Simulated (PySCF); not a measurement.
**Run report: C2H8N2, NMR shielding calculation**

C2H8N2 (Ethylenediamine), SMILES NCCN, computed with GIAO B3LYP/pcSseg-1 NMR shielding, non-relativistic, gas phase (PySCF 2.14.0).

The geometry comes from this level: GFN2-xTB, MD frame at 11700 fs, 300 K. Figures and captions count atoms from 1; the log counts them from 0 in places.

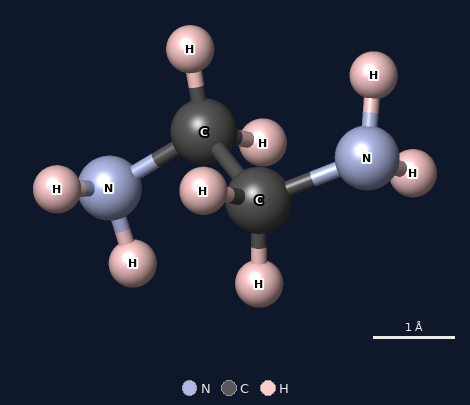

**Figure 1.** The input geometry (ball-and-stick view, seen at a tilt). Bond lengths as drawn: C–C 1.57 Å, C–H 1.06 to 1.13 Å, C–N 1.44 to 1.49 Å and H–N 0.99 to 1.03 Å.

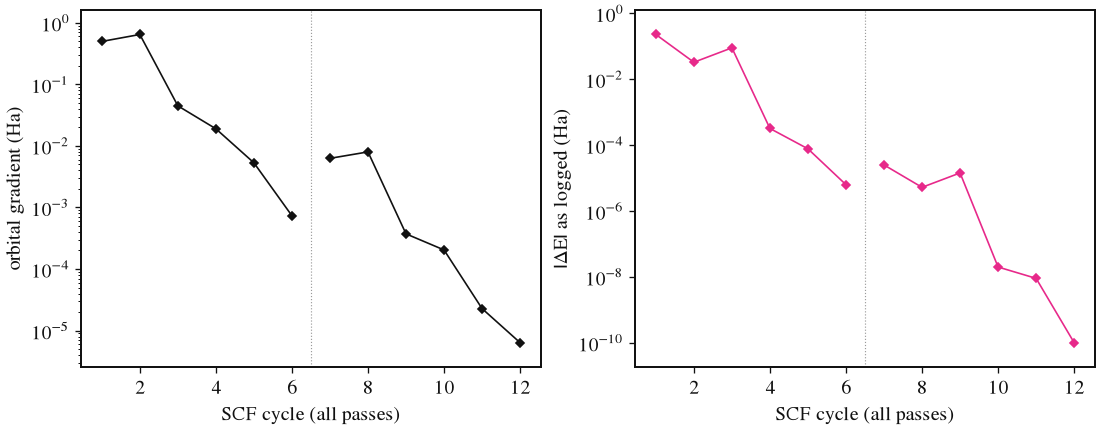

**Figure 2.** Convergence of the self-consistent field: orbital gradient and size of the energy change against the SCF cycle. The dotted line marks the change from a coarse to the final integration grid. The first 6 cycles use a coarse grid, the final grid takes over at cycle 7, and the field converges after 12 cycles in all.

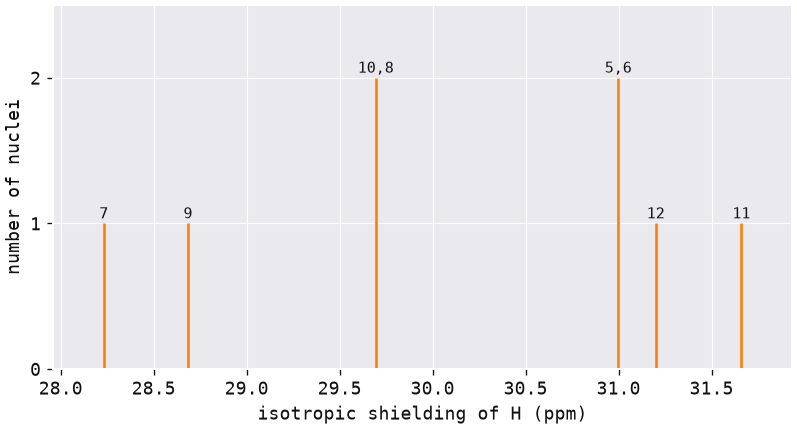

**Figure 3.** Isotropic shieldings of the hydrogen nuclei in this fixed geometry, labelled by atom number; shielding grows to the right, so chemical shift grows to the left. The least shielded is H7 (28.2 ppm), the most shielded H11 (31.7 ppm).

These pictures come from the run below.

Input
```
{"job": {"kind": "nmr", "xc": "B3LYP", "basis": "pcSseg-1", "pop": false}, "charge": 0, "multiplicity": 1}
N     -3.323717     5.973324    -2.651546
C     -2.047778     5.988985    -3.414625
C     -1.195213     7.253008    -3.051975
N      0.111580     7.080420    -3.624185
H     -3.781659     6.888488    -2.540733
H     -3.048709     5.816277    -1.670979
H     -2.254223     6.103224    -4.518525
H     -1.419417     5.114830    -3.231342
H     -1.040502     7.099017    -1.945986
H     -1.625785     8.202659    -3.256712
H      0.029981     7.095297    -4.611802
H      0.471254     6.189230    -3.288116
```

The first line tells a small driver script what to run in PySCF; the rest is the geometry in Å.

Launched with:
```bash
OMP_NUM_THREADS=1 python <driver script> task.json out
```

What the program printed
```
coarse grid: 9256 points
cycle   1  E = -190.3977923776  dE =  2.284e-01  |g| = 4.981e-01  |ddm| = 2.812e+00
cycle   2  E = -190.3649581030  dE =  3.283e-02  |g| = 6.459e-01  |ddm| = 1.091e+00
cycle   3  E = -190.4548493722  dE = -8.989e-02  |g| = 4.479e-02  |ddm| = 5.982e-01
cycle   4  E = -190.4551701388  dE = -3.208e-04  |g| = 1.898e-02  |ddm| = 3.950e-02
cycle   5  E = -190.4552473669  dE = -7.723e-05  |g| = 5.318e-03  |ddm| = 1.785e-02
cycle   6  E = -190.4552536566  dE = -6.290e-06  |g| = 7.332e-04  |ddm| = 4.325e-03
final grid: 87376 points
cycle   7  E = -190.4829211246  dE = -2.505e-05  |g| = 6.281e-03  |ddm| = 1.651e-02
cycle   8  E = -190.4829158871  dE =  5.237e-06  |g| = 7.992e-03  |ddm| = 1.224e-02
cycle   9  E = -190.4829302089  dE = -1.432e-05  |g| = 3.725e-04  |ddm| = 6.672e-03
cycle  10  E = -190.4829302289  dE = -1.995e-08  |g| = 2.041e-04  |ddm| = 3.707e-04
cycle  11  E = -190.4829302379  dE = -9.019e-09  |g| = 2.276e-05  |ddm| = 1.722e-04
cycle  12  E = -190.4829302380  dE = -1.008e-10  |g| = 6.361e-06  |ddm| = 2.222e-05
converged SCF energy = -190.4829302380

GIAO shielding tensors (ppm)
atom      isotropic    diamagn.    paramagn.     s11        s22        s33       span
  0 N      215.705     317.668    -101.963    188.276    213.364    245.476     57.200
  1 C      113.024     229.863    -116.838     81.386    105.546    152.141     70.756
  2 C      120.735     276.290    -155.555     88.825    120.879    152.502     63.678
  3 N      219.790     322.192    -102.401    190.823    216.977    251.571     60.748
  4 H       30.979      25.080       5.899     25.724     28.067     39.146     13.422
  5 H       31.017      39.254      -8.237     25.042     29.134     38.876     13.834
  6 H       28.231      26.798       1.433     25.457     28.324     30.912      5.456
  7 H       29.705      32.266      -2.561     26.562     30.263     32.290      5.729
  8 H       28.684      35.268      -6.584     25.106     29.275     31.671      6.565
  9 H       29.683      30.979      -1.296     26.199     29.817     33.033      6.834
 10 H       31.660      30.667       0.993     25.941     29.214     39.825     13.884
 11 H       31.200      38.423      -7.223     24.939     29.970     38.690     13.751
```

Summary

```tsv
quantity	value
outcome	converged
total energy	−190.482930 hartree
HOMO	−5.91 eV
LUMO	0.85 eV
dipole moment	0.32 D
isotropic shielding, N	215.7 to 219.8 ppm
isotropic shielding, C	113.0 to 120.7 ppm
isotropic shielding, H	28.2 to 31.7 ppm
hardware	1 CPU thread, shared host
wall time	4.6 s
peak memory	0.51 GiB
```

Hardware: one thread of AMD EPYC 7B13. The machine was shared with other jobs.
